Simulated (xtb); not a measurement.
Frequency calculation, with input and output: CH5Ga

The run: frequency calculation of CH5Ga, SMILES [CH3][GaH2]. Method and program: GFN2-xTB (xtb 6.7.1).

The geometry was optimised with GFN2-xTB.

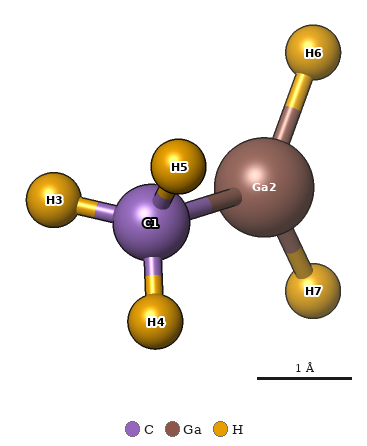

**Figure 1.** The input geometry (ball-and-stick view, seen at a tilt; atoms are numbered from 1 in the order of the input). Sticks mark near contacts.

### Input (start.xyz)
```
7
start
C     -0.67087000    -0.46134500    -0.48634700
Ga     0.75924200     0.51645900     0.54994000
H     -1.23330700     0.22266800    -1.12892700
H     -0.23209600    -1.23383000    -1.12597000
H     -1.38775900    -0.93961600     0.18842200
H      0.47890600     1.35600300     1.85892100
H      2.28588400     0.53956000     0.14396100
```

### File detailed.inp
```
$hess
   step=0.05
$end
```

Machine: 1 thread of Intel Xeon @ 2.70GHz, 189 GiB of memory available, shared host.

Command:
```bash
xtb start.xyz --input detailed.inp -u 0 --gfn 2 --hess | tee run.log
```

### Log
```
* xtb version 6.7.1
   ID    Z sym.   atoms
    1    6 C      1
    2   31 Ga     2
    3    1 H      3-7

           -------------------------------------------------
          |                Calculation Setup                |
           -------------------------------------------------

          program call               : xtb start.xyz --input detailed.inp -u 0 --gfn 2 --hess
          coordinate file            : start.xyz
          omp threads                :                     1

           -------------------------------------------------
          |                 G F N 2 - x T B                 |
           -------------------------------------------------

      * Hamiltonian:
        H0-scaling (s, p, d)           1.850000    2.230000    2.230000
        zeta-weighting                 0.500000
      * Dispersion:
        s8                             2.700000
        a1                             0.520000
        a2                             5.000000
        s9                             5.000000
      * Repulsion:
        kExp                           1.500000    1.000000
        rExp                           1.000000
      * Coulomb:
        alpha                          2.000000
        third order                    shell-resolved
        anisotropic                    true
        a3                             3.000000
        a5                             4.000000
        cn-shift                       1.200000
        cn-exp                         4.000000
        max-rad                        5.000000

          ...................................................
          :                      SETUP                      :
          :.................................................:
          :  # basis functions                  19          :
          :  # atomic orbitals                  18          :
          :  # shells                           10          :
          :  # electrons                        12          :
          :  max. iterations                   250          :
          :  Hamiltonian                  GFN2-xTB          :
          :  restarted?                      false          :
          :  GBSA solvation                  false          :
          :  PC potential                    false          :
          :  electronic temp.          300.0000000     K    :
          :  accuracy                    1.0000000          :
          :  -> integral cutoff          0.2500000E+02      :
          :  -> integral neglect         0.1000000E-07      :
          :  -> SCF convergence          0.1000000E-05 Eh   :
          :  -> wf. convergence          0.1000000E-03 e    :
          :  Broyden damping             0.4000000          :
          :  net charge                          0          :
          :  unpaired electrons                  0          :
          ...................................................

 iter      E             dE          RMSdq      gap      omega  full diag
   1     -5.8450472 -0.584505E+01  0.172E+01    5.25       0.0  T
   2     -5.8936692 -0.486220E-01  0.100E+01    5.46       1.0  T
   3     -5.8858710  0.779815E-02  0.525E+00    4.90       1.0  T
   4     -5.9011058 -0.152348E-01  0.454E-01    5.21       1.0  T
   5     -5.9019956 -0.889752E-03  0.238E-01    5.28       1.0  T
   6     -5.9020284 -0.327821E-04  0.793E-02    5.26       1.0  T
   7     -5.9020330 -0.469542E-05  0.208E-02    5.27       1.8  T
   8     -5.9020334 -0.364886E-06  0.339E-03    5.27      11.1  T
   9     -5.9020334 -0.999643E-08  0.136E-03    5.27      27.8  T
  10     -5.9020334 -0.189041E-08  0.310E-04    5.27     122.0  T
  11     -5.9020334 -0.188054E-10  0.142E-05    5.27    2662.1  T

   *** convergence criteria satisfied after 11 iterations ***

         #    Occupation            Energy/Eh            Energy/eV
      -------------------------------------------------------------
         1        2.0000           -0.5955786             -16.2065
         2        2.0000           -0.5496061             -14.9555
         3        2.0000           -0.4814081             -13.0998
         4        2.0000           -0.4811367             -13.0924
         5        2.0000           -0.4151764             -11.2975
         6        2.0000           -0.4072375             -11.0815 (HOMO)
         7                         -0.2136390              -5.8134 (LUMO)
         8                         -0.1878396              -5.1114
         9                         -0.0845564              -2.3009
        10                         -0.0561580              -1.5281
        11                         -0.0350689              -0.9543
       ...                                ...                  ...
        18                          1.2187799              33.1647
      -------------------------------------------------------------
                  HL-Gap            0.1935985 Eh            5.2681 eV
             Fermi-level           -0.3104382 Eh           -8.4475 eV

 SCC (total)                   0 d,  0 h,  0 min,  0.003 sec
 SCC setup                      ...        0 min,  0.000 sec (  2.532%)
 Dispersion                     ...        0 min,  0.000 sec (  1.007%)
 classical contributions        ...        0 min,  0.000 sec (  0.428%)
 integral evaluation            ...        0 min,  0.000 sec ( 15.505%)
 iterations                     ...        0 min,  0.002 sec ( 54.270%)
 molecular gradient             ...        0 min,  0.001 sec ( 23.028%)
 printout                       ...        0 min,  0.000 sec (  2.985%)

         :::::::::::::::::::::::::::::::::::::::::::::::::::::
         ::                     SUMMARY                     ::
         :::::::::::::::::::::::::::::::::::::::::::::::::::::
         :: total energy              -5.841098609525 Eh    ::
         :: gradient norm              0.000018354713 Eh/a0 ::
         :: HOMO-LUMO gap              5.268084495606 eV    ::
         ::.................................................::
         :: SCC energy                -5.902032910892 Eh    ::
         :: -> isotropic ES            0.013826501227 Eh    ::
         :: -> anisotropic ES          0.001273852732 Eh    ::
         :: -> anisotropic XC          0.001745811068 Eh    ::
         :: -> dispersion             -0.002288391785 Eh    ::
         :: repulsion energy           0.060934301367 Eh    ::
         :: add. restraining           0.000000000000 Eh    ::
         :: total charge               0.000000000000 e     ::
         :::::::::::::::::::::::::::::::::::::::::::::::::::::

           -------------------------------------------------
          |                Numerical Hessian                |
           -------------------------------------------------
step length          :   0.05000
SCC accuracy         :   0.30000
Hessian scale factor :   1.00000
frozen atoms in %    :   0.00000    0
RMS gradient         :   0.00002
estimated CPU  time      0.00 min

writing file <hessian>.

 projected vibrational frequencies (cm⁻¹)
eigval :       -0.00    -0.00    -0.00     0.00     0.00     0.00
eigval :      -55.82   303.50   412.14   514.59   610.77   652.02
eigval :      733.72  1257.70  1426.33  1435.80  1571.51  1606.27
eigval :     2929.22  2933.10  2937.43
           -------------------------------------------------
          |                Property Printout                |
           -------------------------------------------------

    * Orbital Energies and Occupations

         #    Occupation            Energy/Eh            Energy/eV
      -------------------------------------------------------------
         1        2.0000           -0.5955787             -16.2065
         2        2.0000           -0.5496062             -14.9555
         3        2.0000           -0.4814082             -13.0998
         4        2.0000           -0.4811368             -13.0924
         5        2.0000           -0.4151765             -11.2975
         6        2.0000           -0.4072376             -11.0815 (HOMO)
         7                         -0.2136390              -5.8134 (LUMO)
         8                         -0.1878397              -5.1114
         9                         -0.0845565              -2.3009
        10                         -0.0561581              -1.5281
        11                         -0.0350689              -0.9543
        12                          0.0298842               0.8132
        13                          0.1592902               4.3345
        14                          0.1946732               5.2973
        15                          0.2130833               5.7983
        16                          0.4091473              11.1335
        17                          0.9078992              24.7052
        18                          1.2187798              33.1647
      -------------------------------------------------------------
                  HL-Gap            0.1935986 Eh            5.2681 eV
             Fermi-level           -0.3104383 Eh           -8.4475 eV

     #   Z          covCN         q      C6AA      α(0)
     1   6 C        3.629    -0.170    24.297     7.099
     2  31 Ga       2.650     0.129   215.452    32.917
     3   1 H        0.924     0.070     2.087     2.259
     4   1 H        0.924     0.075     2.027     2.226
     5   1 H        0.924     0.074     2.046     2.237
     6   1 H        0.897    -0.089     5.208     3.571
     7   1 H        0.897    -0.089     5.199     3.568

 Mol. C6AA /au·bohr⁶  :        788.095800
 Mol. C8AA /au·bohr⁸  :      44320.858503
 Mol. α(0) /au        :         53.876706

Wiberg/Mayer (AO) data.
largest (>0.10) Wiberg bond orders for each atom

 ---------------------------------------------------------------------------
     #   Z sym  total        # sym  WBO       # sym  WBO       # sym  WBO
 ---------------------------------------------------------------------------
     1   6 C    3.968 --     2 Ga   0.981     3 H    0.926     5 H    0.924
                             4 H    0.923     7 H    0.107     6 H    0.107
     2  31 Ga   2.777 --     1 C    0.981     6 H    0.794     7 H    0.794
     3   1 H    0.995 --     1 C    0.926
     4   1 H    0.994 --     1 C    0.923
     5   1 H    0.995 --     1 C    0.924
     6   1 H    0.992 --     2 Ga   0.794     1 C    0.107
     7   1 H    0.992 --     2 Ga   0.794     1 C    0.107
 ---------------------------------------------------------------------------

Topologies differ in total number of bonds
Writing topology from bond orders to xtbtopo.mol

molecular dipole:
                 x           y           z       tot (Debye)
 q only:       -0.452      -0.321      -0.330
   full:       -0.517      -0.363      -0.376       1.869
molecular quadrupole (traceless):
                xx          xy          yy          xz          yz          zz
 q only:       -0.603      -0.381       0.611      -0.066      -0.851      -0.008
  q+dip:       -0.215      -0.082       0.237       0.087      -0.330      -0.022
   full:       -2.256      -1.360       2.309       0.046      -3.340      -0.053

           -------------------------------------------------
          |               Frequency Printout                |
           -------------------------------------------------
 projected vibrational frequencies (cm⁻¹)
eigval :       -0.00    -0.00    -0.00     0.00     0.00     0.00
eigval :      -55.82   303.50   412.14   514.59   610.77   652.02
eigval :      733.72  1257.70  1426.33  1435.80  1571.51  1606.27
eigval :     2929.22  2933.10  2937.43
 reduced masses (amu)
   1: 18.21   2: 11.09   3: 60.84   4: 52.10   5: 55.16   6:  9.42   7:  1.01   8:  2.84
   9:  3.61  10: 20.27  11:  4.12  12:  4.57  13:  2.15  14:  2.72  15:  1.63  16:  1.63
  17:  1.61  18:  2.18  19:  1.59  20:  1.96  21:  1.63
 IR intensities (km·mol⁻¹)
   1:  0.62   2:  1.79   3:  0.16   4:  0.30   5:  0.09   6:  1.88   7:  0.05   8: 58.88
   9:130.21  10: 37.78  11:164.42  12:200.47  13:451.87  14:  0.08  15:  1.16  16:  1.09
Molecule has no symmetry elements
It seems to be the C1 point group
  17:228.08  18:792.39  19: 10.27  20: 27.18  21: 12.82
 Raman intensities (Ä⁴*amu⁻¹)
   1:  0.00   2:  0.00   3:  0.00   4:  0.00   5:  0.00   6:  0.00   7:  0.00   8:  0.00
   9:  0.00  10:  0.00  11:  0.00  12:  0.00  13:  0.00  14:  0.00  15:  0.00  16:  0.00
  17:  0.00  18:  0.00  19:  0.00  20:  0.00  21:  0.00
 output can be read by thermo (or use thermo option).
 writing <g98.out> molden fake output.
 recommended (thermochemical) frequency scaling factor: 1.0
           -------------------------------------------------
          |             Thermodynamic Functions             |
           -------------------------------------------------

c1  symmetry found (for desy threshold:  0.10E+00) used in thermo

          ...................................................
          :                      SETUP                      :
          :.................................................:
          :  # frequencies                          14      :
          :  # imaginary freq.                       1      :
          :  linear?                             false      :
          :  only rotor calc.                    false      :
          :  symmetry                               c1      :
          :  rotational number                       1      :
          :  scaling factor                  1.0000000      :
          :  rotor cutoff                   50.0000000 cm⁻¹ :
          :  imag. cutoff                  -20.0000000 cm⁻¹ :
          :.................................................:

    mode    ω/cm⁻¹     T·S(HO)/kcal·mol⁻¹    T·S(FR)/kcal·mol⁻¹   T·S(vib)
   ------------------------------------------------------------------------
   ------------------------------------------------------------------------

   temp. (K)  partition function   enthalpy   heat capacity  entropy
                                   cal/mol     cal/K/mol   cal/K/mol   J/K/mol
 298.15  VIB   1.88                  845.714      7.498      4.089
         ROT  0.120E+05              888.752      2.981     21.650
         INT  0.226E+05             1734.466     10.479     25.739
         TR   0.782E+27             1481.254      4.968     39.277
         TOT                        3215.7202    15.4470    65.0163   272.0283

       T/K    H(0)-H(T)+PV         H(T)/Eh          T*S/Eh         G(T)/Eh
   ------------------------------------------------------------------------
    298.15    0.512458E-02    0.491481E-01    0.308913E-01    0.182568E-01
   ------------------------------------------------------------------------

         :::::::::::::::::::::::::::::::::::::::::::::::::::::
         ::                  THERMODYNAMIC                  ::
         :::::::::::::::::::::::::::::::::::::::::::::::::::::
         :: total free energy          -5.822841818246 Eh   ::
         ::.................................................::
         :: total energy               -5.841098609525 Eh   ::
         :: zero point energy           0.044023563093 Eh   ::
         :: G(RRHO) w/o ZPVE           -0.025766771814 Eh   ::
         :: G(RRHO) contrib.            0.018256791279 Eh   ::
         :::::::::::::::::::::::::::::::::::::::::::::::::::::
imag cut-off (cm-1) :    5.00
 found            1  significant imaginary frequency
 writing imag mode distorted coords to xtbhess.xyz
 for further optimization.

           -------------------------------------------------
          | TOTAL ENERGY               -5.841098609525 Eh   |
          | TOTAL ENTHALPY             -5.791950470065 Eh   |
          | TOTAL FREE ENERGY          -5.822841818246 Eh   |
          | GRADIENT NORM               0.000018352488 Eh/α |
          | HOMO-LUMO GAP               5.268084872318 eV   |
           -------------------------------------------------

------------------------------------------------------------------------
------------------------------------------------------------------------
 total:
 *  cpu-time:     0 d,  0 h,  0 min,  0.083 sec
 * ratio c/w:     0.994 speedup
 SCF:
 *  cpu-time:     0 d,  0 h,  0 min,  0.003 sec
 * ratio c/w:     0.999 speedup
 analytical hessian:
 *  cpu-time:     0 d,  0 h,  0 min,  0.069 sec
 * ratio c/w:     0.992 speedup
```

### File vibspectrum
```
$vibrational spectrum
#  mode     symmetry     wave number   IR intensity    selection rules
#                         cm**(-1)      (km*mol⁻¹)        IR
     1                      -0.00         0.00000          -
     2                      -0.00         0.00000          -
     3                      -0.00         0.00000          -
     4                       0.00         0.00000          -
     5                       0.00         0.00000          -
     6                       0.00         0.00000          -
     7        a            -55.82         0.04688         YES
     8        a            303.50        58.87982         YES
     9        a            412.14       130.21259         YES
    10        a            514.59        37.77741         YES
    11        a            610.77       164.41509         YES
    12        a            652.02       200.46636         YES
    13        a            733.72       451.86757         YES
    14        a           1257.70         0.07852         YES
    15        a           1426.33         1.15984         YES
    16        a           1435.80         1.09290         YES
    17        a           1571.51       228.08458         YES
    18        a           1606.27       792.38664         YES
    19        a           2929.22        10.27193         YES
    20        a           2933.10        27.17789         YES
    21        a           2937.43        12.81694         YES
$end
```

### Standard error
```
normal termination of xtb
```

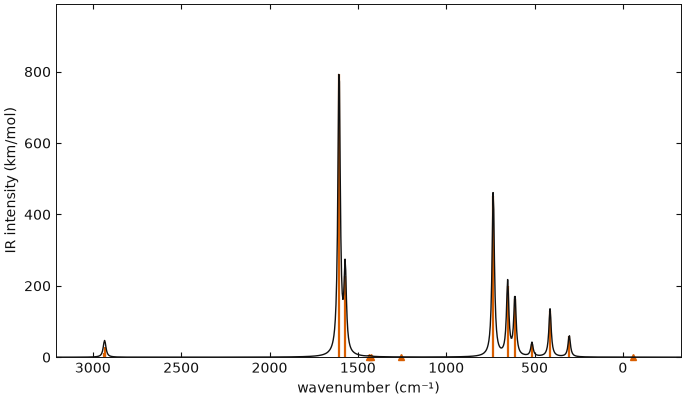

**Figure 2.** Harmonic infrared spectrum, unscaled: sticks (degenerate modes added up, dark ones marked on the axis) with a Lorentzian envelope of 16 cm⁻¹ full width, scaled to the tallest stick; imaginary modes are drawn at negative wavenumbers. 15 modes from 56i to 2937 cm⁻¹, 1 imaginary beyond 8i (56i cm⁻¹): not a clean minimum; so soft a mode can be a shallow saddle, an incomplete relaxation or noise of the force constants. The strongest line is at 1606 cm⁻¹ (792 km/mol). All modes, in cm⁻¹ (km/mol): 56i (0.0), 304 (59), 412 (130), 515 (38), 611 (164), 652 (200), 734 (452), 1258 (0.1), 1426 (1.2), 1436 (1.1), 1572 (228), 1606 (792), 2929 (10.3), 2933 (27), 2937 (12.8).

### Summary

- outcome: converged
- electrons treated: 12
- total energy: −5.841099 hartree
- dispersion energy: −0.002288 hartree
- basis functions: 19
- HOMO: −11.08 eV
- LUMO: −5.81 eV
- zero-point energy: 0.044024 hartree
- dipole moment: 1.87 D
- wavenumbers, lowest and highest: 56i and 2937 cm⁻¹
- peak memory: 0.071 GiB

### Notes

Settings chosen away from the usual ones: method = gfn2-xtb; task = frequencies; x = {"hess_step": 0.05}; geo = {"prev": "A"}. These settings are looser than, or depart from, a standard set-up, so the numbers are not reference values for this system.
